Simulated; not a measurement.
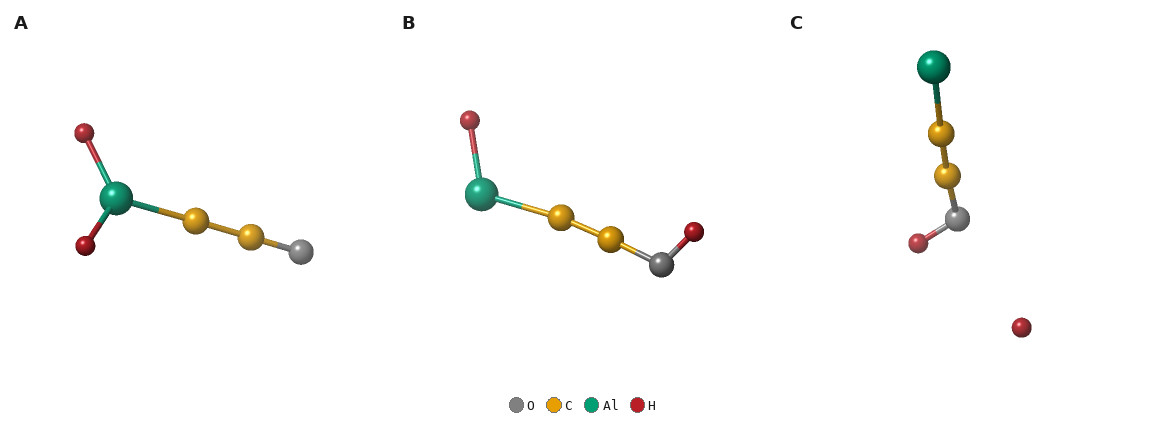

3 stationary structures of one formula. Charge 0, doublet. Geometries: PBE-D4/def2-SVP. Electronic energies: PBE-D4/def2-SVP, without zero-point energy. No frequency run is at hand to confirm each as a minimum.

Question: Which structure is the most stable?

Answer: A is lowest; B lies 0.869 eV above it, C lies 2.887 eV above it (C1).

Run times: 3 timed runs behind this (inputs of 6 atoms) took 9.5 to 29 s of wall time each, on 2 threads of Arm Neoverse V2. The hosts were shared, so the times are rough. The program was a development build.
